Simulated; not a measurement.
## From contact to tunnelling in a linear Ru chain

Aim: how does the conductance of a linear Ru chain fall as one bond is opened?

Main program and level: unnamed code; DFT LDA, plane waves, PAW; relaxation of a chain's period, in the first sound run; inputs show where later runs differ.

### 1. Starting point

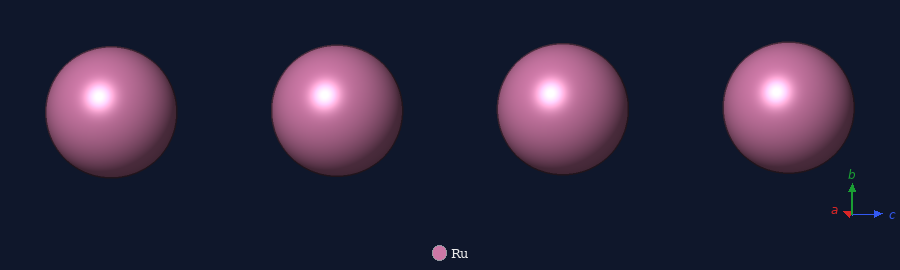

The starting structure, seen from the side, with the c axis across the page (ruthenium pink). 1×1×3 cells are drawn. Some periodic images of atoms are drawn too.

The cell holds 1 atom: 1 Ru. Cell: a = 7.500 Å, b = 7.500 Å, c = 2.716 Å, α = 90.0°, β = 90.0°, γ = 90.0°. Vacuum lies along a and b. The structure's axis is c.

### 2. Relaxation of atoms and period

Band widths follow the bond lengths, so the chain is relaxed first. The atoms and the third cell vector are free; the box across stays fixed as vacuum. Moments are seeded so that a magnetic state can form if it lies lower. A Fermi-Dirac smearing is set since the result may be a metal. The pressure printed is a third of the stress's trace over the whole box, vacuum included; only the stress along the axis is relaxed.

File input.yaml:

```yaml
crystal:
  lattice:
    - [7.5, 0.0, 0.0]
    - [0.0, 7.5, 0.0]
    - [0.0, 0.0, 2.7156]
  atoms:
    - { symbol: Ru, position: [0.5, 0.5, 0.0], spin: 2.0 }
magnetization:
  spin_polarized: true
kpoints:
  mp_grid: { grid: [1, 1, 30] }
scf:
  occupations: { method: fermi_dirac, width: 0.05 }
hamiltonian:
  xc: lda
relax:
  cell: { fix: [a, b, alpha, beta, gamma] }
  max_steps: 60
```

Started as:

```console
> dft run input.yaml --threads 4 --pin off --max-ram 8192MiB --backend cpu --events-out ev --progress --plain --runs-dir out
```

Numbers of over 12 decimals in the logs are rounded to 6 here.

The log of the run:

```text
Engine: dft, x86_64-unknown-linux-gnu
Pseudopotentials: kind: paw
Pseudopotential: Ru, paw, valence charge 16, recommended cutoff 420 eV (normal), Ru.paw
Functional definition: SPW92
  exchange = slater_x
  correlation = pw_c
Crystal: 1 atoms, lattice volume = 152.752 Å³
Basis set: ecut = 420 eV, 3033 PW (Γ)
Bands: 13, of which v1, the nominal top of the filled ones, is band 8 counted from 1 (7 counted from 0)
Symmetry: 16 space group operations
Space group: P4/mmm (ITA 123), of the structure as read, at distance tolerance 5.3e-5 Å
Magnetic group: BNS 123.339 (UNI 999), of the structure as read, at distance tolerance 5.3e-5 Å
k-points: 16 of 30
Non-local potential: Ru, projectors of the file, l = 0: 3, l = 1: 2, l = 2: 2, l = 3: 1
PAW form: soft (Blöchl's): semilocal exchange-correlation on the pseudo side does not see the compensation charge
PAW frozen core: Ru, regenerated for the run's functional, and the local potential with it (the file was generated under x = pbe(κ = 0.804, μ = 0.219515), c = pbe(β = 0.066725))
PAW one-centre angular grid: Ru, 590 points (default); XC on 64 Gauss nodes
Initial density: superposition of atomic densities (neutral atoms: chi_scale 0, normalization atom)
Starting moments: Σ|m| = 2 μB on 1 of 1 site
Initial wavefunctions: pseudopotential atomic-orbital guess
Functional: x = slater, c = lda
iter 1 solved again at ethr=2.51e-3 eV; its pass at ethr=3.10e-3 eV (dr2=4.02e-1 eV) is discarded
SCF iter   1: F=—  HF=-5752.196493 eV  |F-HF|=—  |Δ(HF+E_count)|=         —  Δρ=1.33e-2 (↑1.02e-2 ↓1.33e-2)  dr2=4.10e-1  dr2_m=1.13e-1  M=2.146 μB ∫|m|=2.146 μB  β_m=0.30  ethr=2.51e-3  ⟨swp⟩=1.0  Hψ=2782  notcnv=0
Mixer restart at iter 1: flushing history
preconditioner: auto → LDOS  [metal: Δε(μ)=0.025 eV  Ē_g=4.819 eV  σ=0.050 eV  W_gap=0.12  n_scr=12 (ndim 8)  ℏωp=8.5 eV  f_vac=0.662  D(μ)=5.03/eV (n_scr^D=26)]
spin=Collinear: LDOS preconditioning applied to the charge; magnetization (m = ρ↑ − ρ↓) channel mixes plain (no charge-response kernel on spin).
SCF iter   2: F=—  HF=-5752.093493 eV  |F-HF|=—  |Δ(HF+E_count)|=   1.03e-1  Δρ=8.97e-3 (↑6.45e-3 ↓8.97e-3)  dr2=1.67e-1  dr2_m=5.19e-2  M=2.187 μB ∫|m|=2.187 μB  β_m=0.57  ethr=2.51e-3  ⟨swp⟩=1.5  Hψ=437  notcnv=0
SCF iter   3: F=—  HF=-5752.126745 eV  |F-HF|=—  |Δ(HF+E_count)|=         —  Δρ=1.14e-2 (↑1.14e-2 ↓9.95e-3)  dr2=2.46e-2  dr2_m=1.50e-1  M=2.845 μB ∫|m|=2.845 μB  β_m=0.57  ethr=1.04e-3  ⟨swp⟩=2.1  Hψ=725  notcnv=0
Mixer restart at iter 3: flushing history
SCF iter   4: F=—  HF=-5752.124639 eV  |F-HF|=—  |Δ(HF+E_count)|=   2.11e-3  Δρ=7.19e-3 (↑7.19e-3 ↓6.61e-3)  dr2=7.77e-3  dr2_m=6.31e-2  M=2.995 μB ∫|m|=2.995 μB  β_m=0.79  ethr=1.54e-4  ⟨swp⟩=2.8  Hψ=824  notcnv=0
SCF iter   5: F=—  HF=-5752.125377 eV  |F-HF|=—  |Δ(HF+E_count)|=   7.38e-4  Δρ=1.73e-3 (↑1.29e-3 ↓1.73e-3)  dr2=1.13e-3  dr2_m=3.00e-3  M=3.134 μB ∫|m|=3.134 μB  β_m=0.73  ethr=4.86e-5  ⟨swp⟩=2.0  Hψ=872  notcnv=0  defer=2
SCF iter   6: F=—  HF=-5752.124714 eV  |F-HF|=—  |Δ(HF+E_count)|=   6.63e-4  Δρ=3.38e-4 (↑3.01e-4 ↓3.38e-4)  dr2=5.08e-5  dr2_m=1.35e-4  M=3.123 μB ∫|m|=3.123 μB  β_m=0.86  ethr=7.03e-6  ⟨swp⟩=2.3  Hψ=693  notcnv=0  defer=2
SCF iter   7: F=—  HF=-5752.124762 eV  |F-HF|=—  |Δ(HF+E_count)|=   4.83e-5  Δρ=1.58e-4 (↑1.58e-4 ↓1.39e-4)  dr2=6.79e-6  dr2_m=2.87e-5  M=3.118 μB ∫|m|=3.118 μB  β_m=0.88  ethr=3.18e-7  ⟨swp⟩=2.6  Hψ=674  notcnv=0  defer=2
SCF iter   8: F=—  HF=-5752.124763 eV  |F-HF|=—  |Δ(HF+E_count)|=   1.17e-6  Δρ=2.60e-5 (↑1.15e-5 ↓2.60e-5)  dr2=4.59e-7  dr2_m=3.55e-7  M=3.119 μB ∫|m|=3.119 μB  β_m=0.94  ethr=4.25e-8  ⟨swp⟩=2.7  Hψ=684  notcnv=0  defer=2
SCF iter   9: F=—  HF=-5752.124764 eV  |F-HF|=—  |Δ(HF+E_count)|=   2.65e-7  Δρ=6.37e-6 (↑3.23e-6 ↓6.37e-6)  dr2=9.47e-8  dr2_m=1.53e-8  M=3.119 μB ∫|m|=3.119 μB  β_m=0.88  ethr=2.87e-9  ⟨swp⟩=2.4  Hψ=667  notcnv=0  defer=2
SCF iter  10: F=-5752.124764 eV  HF=-5752.124764 eV  |F-HF|=1.52e-8  |Δ(HF+E_count)|=   1.88e-9  Δρ=2.38e-6 (↑1.43e-6 ↓2.38e-6)  dr2=1.93e-8  dr2_m=1.93e-9  M=3.119 μB ∫|m|=3.119 μB  ethr=5.92e-10  ⟨swp⟩=2.3  Hψ=1431  notcnv=0
SCF 1 converged in 10 iterations: F = -5752.124764 eV  dr2 = 1.93e-8
  greatest PAW one-centre occupation: 1.002 electrons in one spin orbital (limit 2), on the Ru atom at site 0 (counted from 0), in its partial waves of l = 0
relax step   1: F+E_penalty+E_count = -5752.12476366 eV  Δ(F+E_penalty+E_count) = +0.000e0 eV  max|allowed force component| = 0.000e0 eV/Å  Δτ_max = 0.0000 Å  P = -2.045 GPa  Ω = 152.752 Å³  fix = [a, b, alpha, beta, gamma]  reactions: a -0.175, b -0.175 GPa  (10 SCF iters, dr2 threshold 1.00e-7 eV, accepted)
Crystal: 1 atoms, lattice volume = 145.306 Å³
Basis set: ecut = 420 eV, 2857 PW (Γ)
Initial density: handed on by an earlier stage of this run
Starting moments: Σ|m| = 2 μB on 1 of 1 site; this step starts from the density that it was given
Initial wavefunctions: those handed on with the density
iter 1 solved again at ethr=3.76e-4 eV; its pass at ethr=3.10e-3 eV (dr2=6.01e-2 eV) is discarded
SCF iter   1: F=—  HF=-5752.520135 eV  |F-HF|=—  |Δ(HF+E_count)|=         —  Δρ=1.65e-2 (↑1.65e-2 ↓1.10e-2)  dr2=6.03e-2  dr2_m=2.34e-1  M=2.332 μB ∫|m|=2.332 μB  β_m=0.30  ethr=3.76e-4  ⟨swp⟩=1.0  Hψ=3019  notcnv=0
preconditioner: auto → LDOS  [metal: Δε(μ)=0.030 eV  Ē_g=5.158 eV  σ=0.050 eV  W_gap=0.14  n_scr=20 (ndim 8)  ℏωp=8.7 eV  f_vac=0.675  D(μ)=3.83/eV (n_scr^D=20)]
spin=Collinear: LDOS preconditioning applied to the charge; magnetization (m = ρ↑ − ρ↓) channel mixes plain (no charge-response kernel on spin).
SCF iter   2: F=—  HF=-5752.487460 eV  |F-HF|=—  |Δ(HF+E_count)|=   3.27e-2  Δρ=1.19e-2 (↑1.19e-2 ↓8.65e-3)  dr2=2.31e-2  dr2_m=1.32e-1  M=2.286 μB ∫|m|=2.287 μB  β_m=0.65  ethr=3.76e-4  ⟨swp⟩=1.7  Hψ=499  notcnv=0
SCF iter   3: F=—  HF=-5752.466574 eV  |F-HF|=—  |Δ(HF+E_count)|=   2.09e-2  Δρ=2.86e-3 (↑2.86e-3 ↓2.47e-3)  dr2=1.32e-3  dr2_m=8.65e-3  M=2.029 μB ∫|m|=2.029 μB  β_m=0.82  ethr=1.45e-4  ⟨swp⟩=2.7  Hψ=819  notcnv=0
SCF iter   4: F=—  HF=-5752.472066 eV  |F-HF|=—  |Δ(HF+E_count)|=   5.49e-3  Δρ=1.38e-3 (↑1.32e-3 ↓1.38e-3)  dr2=2.61e-4  dr2_m=2.25e-3  M=1.852 μB ∫|m|=1.853 μB  β_m=0.91  ethr=8.24e-6  ⟨swp⟩=2.0  Hψ=762  notcnv=0
SCF iter   5: F=—  HF=-5752.473291 eV  |F-HF|=—  |Δ(HF+E_count)|=   1.22e-3  Δρ=5.24e-4 (↑3.94e-4 ↓5.24e-4)  dr2=9.27e-5  dr2_m=2.41e-4  M=1.692 μB ∫|m|=1.693 μB  β_m=0.92  ethr=1.63e-6  ⟨swp⟩=2.9  Hψ=862  notcnv=0
[...]
relax step   4: F+E_penalty+E_count = -5753.28857226 eV  Δ(F+E_penalty+E_count) = -3.773e-1 eV  max|allowed force component| = 0.000e0 eV/Å  Δτ_max = 0.0000 Å  P = -2.454 GPa  Ω = 130.468 Å³  energy of the carried Pulay correction = +3.073e-4 eV  fix = [a, b, alpha, beta, gamma]  reactions: a -0.186, b -0.186 GPa  (8 SCF iters, dr2 threshold 1.00e-7 eV, accepted)
[...]
relax step   5: F+E_penalty+E_count = -5753.52346895 eV  Δ(F+E_penalty+E_count) = -2.349e-1 eV  max|allowed force component| = 0.000e0 eV/Å  Δτ_max = 0.0000 Å  P = -1.121 GPa  Ω = 123.021 Å³  energy of the carried Pulay correction = +4.181e-4 eV  fix = [a, b, alpha, beta, gamma]  reactions: a -0.188, b -0.188 GPa  (18 SCF iters, dr2 threshold 1.00e-7 eV, accepted)
[...]
relax step   6: F+E_penalty+E_count = -5753.53589030 eV  Δ(F+E_penalty+E_count) = -1.242e-2 eV  max|allowed force component| = 0.000e0 eV/Å  Δτ_max = 0.0000 Å  P = +0.707 GPa  Ω = 118.442 Å³  energy of the carried Pulay correction = +4.886e-4 eV  fix = [a, b, alpha, beta, gamma]  reactions: a -0.191, b -0.191 GPa  (10 SCF iters, dr2 threshold 1.00e-7 eV, accepted)
[...]
relax step   7: F+E_penalty+E_count = -5753.54973828 eV  Δ(F+E_penalty+E_count) = -1.385e-2 eV  max|allowed force component| = 0.000e0 eV/Å  Δτ_max = 0.0000 Å  P = -0.221 GPa  Ω = 120.529 Å³  energy of the carried Pulay correction = +4.563e-4 eV  fix = [a, b, alpha, beta, gamma]  reactions: a -0.190, b -0.190 GPa  (11 SCF iters, dr2 threshold 1.00e-7 eV, accepted)
[...]
relax step   8: F+E_penalty+E_count = -5753.54994793 eV  Δ(F+E_penalty+E_count) = -2.096e-4 eV  max|allowed force component| = 0.000e0 eV/Å  Δτ_max = 0.0000 Å  P = -0.123 GPa  Ω = 120.289 Å³  energy of the carried Pulay correction = +4.600e-4 eV  fix = [a, b, alpha, beta, gamma]  reactions: a -0.190, b -0.190 GPa  (6 SCF iters, dr2 threshold 1.00e-7 eV, accepted)
Initial wavefunctions: pseudopotential atomic-orbital guess (no wavefunctions were taken with the density)
iter 1 solved again at ethr=1.46e-7 eV; its pass at ethr=3.10e-3 eV (dr2=2.33e-5 eV) is discarded
SCF iter   1: F=—  HF=-5753.549252 eV  |F-HF|=—  |Δ(HF+E_count)|=         —  Δρ=8.31e-5 (↑8.31e-5 ↓8.31e-5)  dr2=5.89e-6  dr2_m=1.00e-11  M=0.000 μB ∫|m|=0.000 μB  β_m=0.65  ethr=1.46e-7  ⟨swp⟩=3.7  Hψ=3690  notcnv=0
preconditioner: auto → Resta (q_TF=auto, 1.949 Å⁻¹)  ε∞=2.9  [insulator: Δε(μ)=0.153 eV  Ē_g=6.940 eV  σ=0.050 eV  W_gap=0.64  n_scr=20 (ndim 8)  ℏωp=9.6 eV  f_vac=0.680  D(μ)=2.05/eV (n_scr^D=12)  ε∞_Penn≈2.9  vacuum switching on, ρ_ref=3.5e-3 e/Å³]
spin=Collinear: Resta preconditioning applied to the charge; magnetization (m = ρ↑ − ρ↓) channel mixes plain (no charge-response kernel on spin).
SCF iter   2: F=—  HF=-5753.549251 eV  |F-HF|=—  |Δ(HF+E_count)|=   1.36e-6  Δρ=2.89e-5 (↑2.89e-5 ↓2.88e-5)  dr2=1.32e-6  dr2_m=6.56e-12  M=0.000 μB ∫|m|=0.000 μB  β_m=0.46  ethr=3.68e-8  ⟨swp⟩=3.0  Hψ=715  notcnv=0
SCF iter   3: F=—  HF=-5753.549251 eV  |F-HF|=—  |Δ(HF+E_count)|=   6.99e-7  Δρ=1.86e-5 (↑1.86e-5 ↓1.85e-5)  dr2=2.48e-7  dr2_m=4.17e-12  M=0.000 μB ∫|m|=0.000 μB  β_m=0.68  ethr=8.26e-9  ⟨swp⟩=2.2  Hψ=555  notcnv=0
SCF iter   4: F=—  HF=-5753.549252 eV  |F-HF|=—  |Δ(HF+E_count)|=   1.07e-6  Δρ=3.15e-6 (↑3.15e-6 ↓3.09e-6)  dr2=6.27e-8  dr2_m=1.53e-12  M=0.000 μB ∫|m|=0.000 μB  β_m=0.84  ethr=1.55e-9  ⟨swp⟩=2.1  Hψ=556  notcnv=0
SCF iter   5: F=—  HF=-5753.549253 eV  |F-HF|=—  |Δ(HF+E_count)|=   2.26e-7  Δρ=7.32e-7 (↑7.32e-7 ↓7.13e-7)  dr2=5.22e-9  dr2_m=1.55e-13  M=0.000 μB ∫|m|=0.000 μB  β_m=0.92  ethr=3.92e-10  ⟨swp⟩=2.5  Hψ=649  notcnv=0
SCF iter   6: F=—  HF=-5753.549253 eV  |F-HF|=—  |Δ(HF+E_count)|=   8.10e-9  Δρ=2.20e-7 (↑2.15e-7 ↓2.20e-7)  dr2=2.65e-10  dr2_m=1.11e-14  M=0.000 μB ∫|m|=0.000 μB  β_m=0.96  ethr=3.26e-11  ⟨swp⟩=2.6  Hψ=689  notcnv=0
SCF iter   7: F=—  HF=-5753.549253 eV  |F-HF|=—  |Δ(HF+E_count)|=  8.00e-10  Δρ=3.91e-8 (↑3.49e-8 ↓3.91e-8)  dr2=5.55e-12  dr2_m=9.90e-15  M=0.000 μB ∫|m|=0.000 μB  β_m=0.98  ethr=1.66e-12  ⟨swp⟩=2.6  Hψ=702  notcnv=0
SCF iter   8: F=-5753.549253 eV  HF=-5753.549253 eV  |F-HF|=3.64e-12  |Δ(HF+E_count)|=  4.00e-11  Δρ=6.33e-9 (↑4.79e-9 ↓6.33e-9)  dr2=1.79e-13  dr2_m=1.07e-15  M=0.000 μB ∫|m|=0.000 μB  ethr=1.00e-12  ⟨swp⟩=4.4  Hψ=1647  notcnv=0
the starting moments were not kept: the SCF closed with an absolute magnetisation of 1.7e-7 μB, where they sum to 2 μB in size (1 site). That is at most 0.1 of that sum. Measured as dr2_m measures the in/out step, that magnetisation stands 1.8e-14 eV from none, at or under the dr2_threshold of 1.0e-11 eV: it is no larger than a step whose dr2_m would equal this threshold.
SCF 9 converged in 8 iterations: F = -5753.549253 eV  dr2 = 1.79e-13
relax step   9: F+E_penalty+E_count = -5753.54925254 eV  Δ(F+E_penalty+E_count) = +6.954e-4 eV  max|allowed force component| = 0.000e0 eV/Å  Δτ_max = 0.0000 Å  P = -0.122 GPa  Ω = 120.289 Å³  fix = [a, b, alpha, beta, gamma]  reactions: a -0.189, b -0.189 GPa  stress off target by 1.04e-2 GPa on what of the cell is left free  SCF on the basis re-selected at this cell (its energy is not comparable with the rows above)  (8 SCF iters)
basis re-selected at this cell: Δ(F+E_penalty+E_count) = +6.954e-4 eV, ΔP = +0.001 GPa vs the last step (what re-selecting the basis moved, of the pressure what is left beyond the Pulay correction that the steps carried, after the strain that the cell walked since its last selection, with what the two solves' SCF thresholds leave and, on support functions, any second-order correction that the steps lacked; it is no measure of the basis error at this ecutwfc). The dense FFT grid was sized anew with the basis: this SCF ran on 54×54×15 points, the steps before it on 54×54×20, so part of this shift can come from that change (see relax.cell in the input reference). [rest of the remark cut]
SCF converged after 8 iterations
Magnetization: 0.0000 μB (8.0000 up, 8.0000 down)
Absolute magnetization: 0.0000 μB (∫|ρ↑−ρ↓|, with the PAW one-centre terms)
Spin contamination: 0.0000 ħ² per cell (⟨S²⟩ above its minimum at these occupations)
Per-site moments (μB) at R_I (Å): [(1.2409327843787268e-7, 0.882120)]
Free energy (F): -5753.549253 eV
Harris-Foulkes:  -5753.549253 eV  (|F-HF|=3.64e-12)
Internal energy: -5753.531217 eV  (E = F + TS)
E sigma→0 (E₀):  -5753.540235 eV
Entropy (-TS):   -0.018036 eV (-18.036 meV/atom)
Fermi energy:    -2.192628 eV
--- Per-component energies (eV) ---
  E_band       = -450.676450
  E_kinetic    = 516.136834
  E_local      = -4739.995116  (includes V_loc(G=0)·N_el)
  E_nonlocal   = 354.408693
  E_hartree    = 1940.383119
  E_xc         = -185.184181
  E_vxc        = -233.221743  (∫ρ·V_xc dr)
  E_paw        = -3343.955163  (= ΣΔE_a)
  E_vpaw       = -228.771103  (= ΣTr[D̂ρ^β])
  E_aug_tail   = -0.000228  (compensation charges beyond the density's cutoff)
  E_ewald      = -295.896859
  E_core_change = 0.571685  (= ΣΔE_core)
  E_smearing   = -0.018036  (= −TS)
  E_closure    = -0.000000  (closes the sum)
  Σ components = -5753.549253   (vs F -5753.549253, Δ=0.00e0)
--- Forces (eV/Å), atoms counted from 1 ---
  atom   1  Ru     0.00000000     0.00000000     0.00000000
  max |Σ_I F_I| component: 1.26e-29 eV/Å
--- Stress (GPa, compression-positive) ---
       -0.188735       0.000000      -0.000000
        0.000000      -0.188735       0.000000
       -0.000000       0.000000       0.010439
  P = ⅓ Tr σ = -0.1223 GPa (-1.223 kbar)
--- Relaxed structure (8 steps of the walk, 8 accepted, 1 SCFs on fresh bases) ---
  F+E_penalty+E_count = -5753.54925254 eV   max|allowed force component| = 0.000e0 eV/Å   (the final SCF, on the basis selected at the relaxed cell)
  cell:  # Å, volume = 120.2891 Å³
    - [7.5, 0, 0]
    - [0, 7.5, 0]
    - [0, 0, 2.138473]
  atoms:
    - { symbol: Ru, position: [0.5, 0.5, 0] }
```

It took 6.1 s on 4 threads of Intel Xeon 6975P-C (Granite Rapids), shared host; peak memory 0.56 GiB.

Relaxation path:

| step | energy less that of the first step (eV) | largest force component (eV/Å) | pressure (GPa) | volume (Å³) |
| --- | --- | --- | --- | --- |
| 1 | 0.0000 | 0.0000 | -2.05 | 152.75 |
| 2 | -0.3487 | 0.0000 | -3.27 | 145.31 |
| 3 | -0.7865 | 0.0000 | -3.15 | 137.86 |
| 4 | -1.1638 | 0.0000 | -2.45 | 130.47 |
| 5 | -1.3987 | 0.0000 | -1.12 | 123.02 |
| 6 | -1.4111 | 0.0000 | 0.71 | 118.44 |
| 7 | -1.4250 | 0.0000 | -0.22 | 120.53 |
| 8 | -1.4252 | 0.0000 | -0.12 | 120.29 |
| 9* | -1.4245 | 0.0000 | -0.12 | 120.29 |

Relaxation steps marked * repeat the geometry before them on a plane-wave basis chosen anew for their cell, so energy and pressure can jump there.

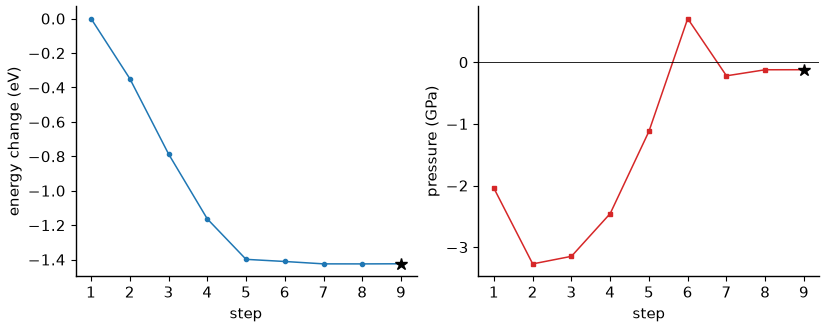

Energy and pressure along the relaxation. Stars mark steps on a basis chosen anew.

| cell as run | before | after | change |
| --- | --- | --- | --- |
| c (Å) | 2.716 | 2.138 | -21.3 % |

The relaxed structure:

```cif
data_structure
_symmetry_space_group_name_H-M 'P 1'
_symmetry_Int_Tables_number 1
_cell_length_a 7.5000
_cell_length_b 7.5000
_cell_length_c 2.1385
_cell_angle_alpha 90.000
_cell_angle_beta 90.000
_cell_angle_gamma 90.000
_cell_volume 120.29
loop_
_atom_site_label
_atom_site_type_symbol
_atom_site_fract_x
_atom_site_fract_y
_atom_site_fract_z
_atom_site_occupancy
Ru1 Ru 0.50000 0.50000 0.00000 1
```

This step gave:

| Item | Value |
| --- | --- |
| energy at zero smearing | -5753.5402 eV |
| cell length along the wire | 2.138 Å |

The cell's length comes to 2.138 Å with no moment. That is -21 % against the start, more than a small adjustment.

The cell shrank by 21.3 % in its periodic edges.

(Part 1 of 4 ends here.)

[Logs are printed without paths, hosts, clocks, repeated set-up lines and the standing remarks that a program may print on its own settings, such as how far it seeks lower states.]

[Hosts, paths, dates, database ids (printed as entryN), source tags and the programs' standing remarks are cut or masked in the printed files.]
